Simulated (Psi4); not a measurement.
Run report: CH5FSi, single-point calculation (part 1 of 2)

CH5FSi, multiplicity 3, computed with OMP2/6-311+G**, UHF (Psi4 1.11).

The run did not end well. The geometry is that of the parent species in another charge or spin state. The geometry comes from this level: PBE0-D4/def2-TZVP.

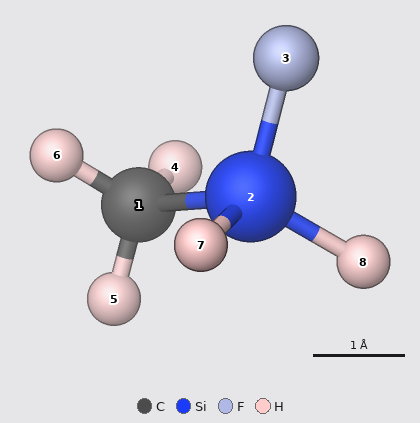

Fig. 1: The structure as given in the input (ball-and-stick view, seen at a tilt; atoms are numbered from 1 in the order of the input). Bond lengths as drawn: C–H 1.09 Å, C–Si 1.85 Å, F–Si 1.60 Å and H–Si 1.48 Å.

Input file (calc.py):
```python
import psi4

psi4.set_memory(1600000000)
psi4.set_num_threads(1)
psi4.set_output_file('ch5fsi.out', False)

with open('ch5fsi.xyz') as f:
    atoms = ''.join(f.readlines()[2:])
mol = psi4.geometry('0 3\n' + atoms + 'symmetry c1')

psi4.set_options({
    'basis': '6-311+G**',
    'reference': 'uhf',
    'puream': True,
    'e_convergence': 1e-09,
    'd_convergence': 1e-08,
    'scf_type': 'pk',
    'num_frozen_docc': 7,
    'maxiter': 100,
})

result = psi4.energy("omp2")
print('E =', round(result, 9))
```

File ch5fsi.xyz:
```
8
CH5FSi
C     -0.521400     0.700300    -0.437000
Si     0.448400    -0.642000     0.395200
F      1.946500    -0.649600    -0.178800
H     -0.562400     0.542500    -1.517100
H     -1.546700     0.713200    -0.056500
H     -0.077200     1.680300    -0.248400
H      0.538700    -0.420800     1.860700
H     -0.133700    -1.981200     0.126000
```

Hardware: 1 thread of Intel Xeon @ 2.50GHz (Skylake/Cascade Lake), 12 GiB of memory available, shared host.

Run as:
```bash
python calc.py
```

The program's output:
```
Psi4 1.11 release

   => Loading Basis Set <=

    Name: 6-311+G**
    Role: ORBITAL
    Keyword: BASIS

         ---------------------------------------------------------
                                   SCF
                              UHF Reference
                        1 Threads,   1525 MiB Core
         ---------------------------------------------------------

  ==> Geometry <==

    Molecular point group: c1
    Full point group: C1

    Geometry (in Angstrom), charge = 0, multiplicity = 3:

       Center              X                  Y                   Z               Mass
    ------------   -----------------  -----------------  -----------------  -----------------
         C           -1.169272530917     1.033986680762    -0.477327698947    12.000000000000
         SI          -0.199472530917    -0.308313319238     0.354872301053    27.976926534650
         F            1.298627469083    -0.315913319238    -0.219127698947    18.998403162730
         H           -1.210272530917     0.876186680762    -1.557427698947     1.007825032230
         H           -2.194572530917     1.046886680762    -0.096827698947     1.007825032230
         H           -0.725072530917     2.013986680762    -0.288727698947     1.007825032230
         H           -0.109172530917    -0.087113319238     1.820372301053     1.007825032230
         H           -0.781572530917    -1.647513319238     0.085672301053     1.007825032230

  Running in c1 symmetry.

  Rotational constants: A =      0.66577  B =      0.22349  C =      0.18395 [cm^-1]
  Rotational constants: A =  19959.29733  B =   6700.11118  C =   5514.68151 [MHz]
  Nuclear repulsion =  115.959115419017664

  Charge       = 0
  Multiplicity = 3
  Electrons    = 34
  Nalpha       = 18
  Nbeta        = 16

  ==> Algorithm <==

  SCF Algorithm Type is PK.
  DIIS enabled.
  MOM disabled.
  Fractional occupation disabled.
  Guess Type is SAD.
  Energy threshold   = 1.00e-09
  Density threshold  = 1.00e-08
  Integral threshold = 1.00e-12

  ==> Primary Basis <==

  Basis Set: 6-311+G**
    Blend: 6-311+G**
    Number of shells: 54
    Number of basis functions: 104
    Number of Cartesian functions: 107
    Spherical Harmonics?: true
    Max angular momentum: 2

  ==> Integral Setup <==

  Using in-core PK algorithm.
   Calculation information:
      Number of atoms:                   8
      Number of AO shells:              54
      Number of primitives:             93
      Number of atomic orbitals:       107
      Number of basis functions:       104

      Integral cutoff                 1.00e-12
      Number of threads:                 1

  Performing in-core PK
  Using 29817060 doubles for integral storage.
  We computed 1020104 shell quartets total.
  Whereas there are 1103355 unique shell quartets.

  ==> DiskJK: Disk-Based J/K Matrices <==

    J tasked:                  Yes
    K tasked:                  Yes
    wK tasked:                  No
    Memory [MiB]:             1144
    Schwarz Cutoff:          1E-12

  Minimum eigenvalue in the overlap matrix is 9.4090607949E-04.
  Reciprocal condition number of the overlap matrix is 1.1974666016E-04.
    Using symmetric orthogonalization.

  ==> Pre-Iterations <==

  SCF Guess: Superposition of Atomic Densities via on-the-fly atomic UHF (no occupation information).

   -------------------------
    Irrep   Nso     Nmo
   -------------------------
     A        104     104
   -------------------------
    Total     104     104
   -------------------------

  ==> Iterations <==

                        Total Energy        Delta E     RMS |[F,P]|

   @UHF iter SAD:  -428.47279043141174   -4.28473e+02   0.00000e+00
   @UHF iter   1:  -428.80855407231587   -3.35764e-01   4.84838e-03 ADIIS/DIIS
   @UHF iter   2:  -428.91144417680812   -1.02890e-01   2.87454e-03 ADIIS/DIIS
   @UHF iter   3:  -428.94607927252434   -3.46351e-02   6.24680e-04 ADIIS/DIIS
   @UHF iter   4:  -428.95101843435657   -4.93916e-03   2.86632e-04 ADIIS/DIIS
   @UHF iter   5:  -428.95286829949742   -1.84987e-03   1.31027e-04 ADIIS/DIIS
   @UHF iter   6:  -428.95344149186394   -5.73192e-04   5.86645e-05 DIIS
   @UHF iter   7:  -428.95359976814859   -1.58276e-04   2.86673e-05 DIIS
   @UHF iter   8:  -428.95365821333144   -5.84452e-05   1.52505e-05 DIIS
   @UHF iter   9:  -428.95368263974729   -2.44264e-05   8.62176e-06 DIIS
   @UHF iter  10:  -428.95369367454975   -1.10348e-05   5.31248e-06 DIIS
   @UHF iter  11:  -428.95369902080921   -5.34626e-06   3.70597e-06 DIIS
   @UHF iter  12:  -428.95370235994500   -3.33914e-06   2.30648e-06 DIIS
   @UHF iter  13:  -428.95370367226008   -1.31232e-06   1.56062e-06 DIIS
   @UHF iter  14:  -428.95370416189587   -4.89636e-07   1.17770e-06 DIIS
   @UHF iter  15:  -428.95370450365692   -3.41761e-07   7.85575e-07 DIIS
   @UHF iter  16:  -428.95370466391017   -1.60253e-07   4.18871e-07 DIIS
   @UHF iter  17:  -428.95370470016093   -3.62508e-08   1.89739e-07 DIIS
   @UHF iter  18:  -428.95370470362957   -3.46864e-09   9.78175e-08 DIIS
   @UHF iter  19:  -428.95370470415560   -5.26029e-10   6.15136e-08 DIIS
   @UHF iter  20:  -428.95370470440935   -2.53749e-10   4.40545e-08 DIIS
   @UHF iter  21:  -428.95370470452610   -1.16756e-10   4.32010e-08 DIIS
   @UHF iter  22:  -428.95370470454213   -1.60298e-11   4.33800e-08 DIIS
   @UHF iter  23:  -428.95370470451491    2.72280e-11   4.33733e-08 DIIS
   @UHF iter  24:  -428.95370470452690   -1.19940e-11   4.33155e-08 DIIS
   @UHF iter  25:  -428.95370470451496    1.19371e-11   4.30533e-08 DIIS
   @UHF iter  26:  -428.95370470443072    8.42419e-11   4.19477e-08 DIIS
   @UHF iter  27:  -428.95370470430515    1.25567e-10   4.05532e-08 DIIS
   @UHF iter  28:  -428.95370470415213    1.53022e-10   3.88869e-08 DIIS
   @UHF iter  29:  -428.95370470399115    1.60981e-10   3.66223e-08 DIIS
   @UHF iter  30:  -428.95370470375349    2.37662e-10   3.04672e-08 DIIS
   @UHF iter  31:  -428.95370470353765    2.15834e-10   2.20760e-08 DIIS
   @UHF iter  32:  -428.95370470345847    7.91829e-11   1.03079e-08 DIIS
   @UHF iter  33:  -428.95370470345068    7.78755e-12   3.90957e-09 DIIS
  Energy and wave function converged.

  ==> Post-Iterations <==

   @Spin Contamination Metric:   3.713278886E-02
   @S^2 Expected:                2.000000000E+00
   @S^2 Observed:                2.037132789E+00
   @S   Expected:                1.000000000E+00
   @S   Observed:                1.000000000E+00

    Orbital Energies [Eh]
    ---------------------

    Alpha Occupied:

       1A    -68.862980     2A    -26.297877     3A    -11.224923
       4A     -6.204289     5A     -4.316921     6A     -4.313572
       7A     -4.308539     8A     -1.605467     9A     -0.972392
      10A     -0.819445    11A     -0.707204    12A     -0.706275
      13A     -0.671311    14A     -0.625674    15A     -0.570272
      16A     -0.569246    17A     -0.497222    18A     -0.141100

    Alpha Virtual:

      19A      0.047913    20A      0.062353    21A      0.068421
      22A      0.093129    23A      0.109572    24A      0.118544
      25A      0.129780    26A      0.162806    27A      0.168412
      28A      0.184391    29A      0.224995    30A      0.243863
      31A      0.257349    32A      0.316482    33A      0.362275
      34A      0.367765    35A      0.383391    36A      0.384919
      37A      0.403864    38A      0.421842    39A      0.462589
      40A      0.472031    41A      0.512380    42A      0.565377
      43A      0.573506    44A      0.615245    45A      0.689163
      46A      0.786583    47A      0.803190    48A      0.820745
      49A      0.837510    50A      0.908404    51A      0.978191
      52A      1.036604    53A      1.065039    54A      1.160758
      55A      1.293418    56A      1.321442    57A      1.376471
      58A      1.416762    59A      1.473026    60A      1.479241
      61A      1.590344    62A      1.626569    63A      1.652340
      64A      1.698059    65A      1.715204    66A      1.749586
      67A      1.759188    68A      1.816555    69A      1.838078
      70A      1.945043    71A      2.014676    72A      2.015093
      73A      2.125275    74A      2.259172    75A      2.295322
      76A      2.334279    77A      2.480545    78A      2.491915
      79A      2.769183    80A      2.770519    81A      2.809149
      82A      2.819257    83A      2.837674    84A      2.892028
      85A      2.915219    86A      3.129358    87A      3.599909
      88A      4.128495    89A      4.134804    90A      4.213506
      91A      4.216362    92A      4.274766    93A      4.284911
      94A      4.609144    95A      6.166109    96A      6.950124
      97A      6.959031    98A      6.999505    99A     12.231413
     100A     12.282186   101A     12.298480   102A     25.083854
     103A     68.772748   104A    143.921721

    Beta Occupied:

       1A    -68.860983     2A    -26.292101     3A    -11.226146
       4A     -6.202671     5A     -4.309921     6A     -4.305910
       7A     -4.305470     8A     -1.588273     9A     -0.965025
      10A     -0.758717    11A     -0.672379    12A     -0.649949
      13A     -0.592466    14A     -0.570749    15A     -0.556991
      16A     -0.457289

    Beta Virtual:

      17A     -0.159671    18A      0.056586    19A      0.070415
      20A      0.076303    21A      0.077068    22A      0.113631
      23A      0.123503    24A      0.126225    25A      0.178110
      26A      0.187294    27A      0.194850    28A      0.206293
      29A      0.252985    30A      0.254386    31A      0.265695
      32A      0.345392    33A      0.367182    34A      0.372762
      35A      0.397086    36A      0.401501    37A      0.421196
      38A      0.458997    39A      0.505693    40A      0.510711
      41A      0.531165    42A      0.587993    43A      0.589817
      44A      0.633025    45A      0.699895    46A      0.807086
      47A      0.825567    48A      0.827494    49A      0.851132
      50A      0.912988    51A      1.034453    52A      1.048588
      53A      1.085102    54A      1.176442    55A      1.307610
      56A      1.332719    57A      1.406300    58A      1.450670
      59A      1.484262    60A      1.525165    61A      1.636159
      62A      1.637422    63A      1.659013    64A      1.707142
      65A      1.739603    66A      1.797831    67A      1.799135
      68A      1.822434    69A      1.855963    70A      1.950944
      71A      2.018807    72A      2.020965    73A      2.176948
      74A      2.302930    75A      2.320982    76A      2.340783
      77A      2.481731    78A      2.495430    79A      2.772056
      80A      2.807498    81A      2.824099    82A      2.824608
      83A      2.868359    84A      2.916169    85A      2.936874
      86A      3.131476    87A      3.598882    88A      4.129342
      89A      4.135299    90A      4.221016    91A      4.223836
      92A      4.285318    93A      4.289053    94A      4.616371
      95A      6.170178    96A      6.960050    97A      6.961299
      98A      7.005354    99A     12.241197   100A     12.282152
     101A     12.304927   102A     25.082958   103A     68.776921
     104A    143.922197

    Final Occupation by Irrep:
              A
    DOCC [    16 ]
    SOCC [     2 ]
    NA   [    18 ]
    NB   [    16 ]

  @UHF Final Energy:  -428.95370470345068

   => Energetics <=

    Nuclear Repulsion Energy =            115.9591154190176638
    One-Electron Energy =                -824.0958886891329485
    Two-Electron Energy =                 279.1830685666646445
    Total Energy =                       -428.9537047034506827

  UHF NO Occupations:
  HONO-2 :   16  A 1.9828218
  HONO-1 :   17  A 1.0000000
  HONO-0 :   18  A 1.0000000
  LUNO+0 :   19  A 0.0171782
  LUNO+1 :   20  A 0.0010945
  LUNO+2 :   21  A 0.0002168
  LUNO+3 :   22  A 0.0000900

Computation Completed
```

The Psi4 run behind this (8 atoms in its input) lasted 5.1 min of wall time on one thread of Intel Xeon Platinum 8259CL (Skylake/Cascade Lake). The machine was shared with other jobs, which can slow a run.
